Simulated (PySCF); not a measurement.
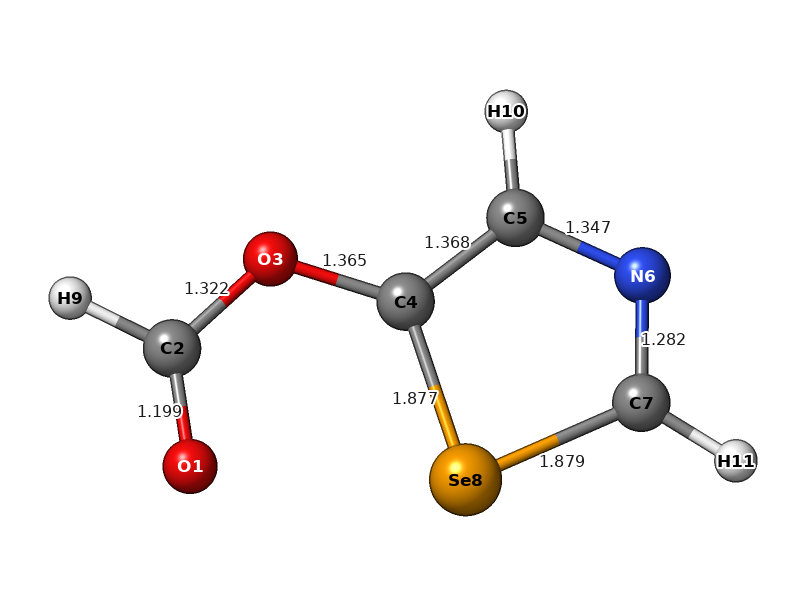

Bond lengths are marked in Å; every bond is drawn as one stick. The computed structure is the end point of a GFN2-xTB optimisation. No frequency run is at hand to confirm it as a minimum.

Assign a bond order to each marked bond.

O1–C2 double; C2–O3 single; O3–C4 single; C4–C5 aromatic; C4–Se8 aromatic; C5–N6 aromatic; N6–C7 aromatic; C7–Se8 aromatic.

Write the SMILES.

O=COc1cnc[se]1

The PBE0/pcSseg-1 NMR shielding run behind this (11 atoms in its input) took 38 s of wall time on one thread of Arm Neoverse N1, with a peak memory of 0.84 GiB. The host was shared with other jobs, which can slow a run.
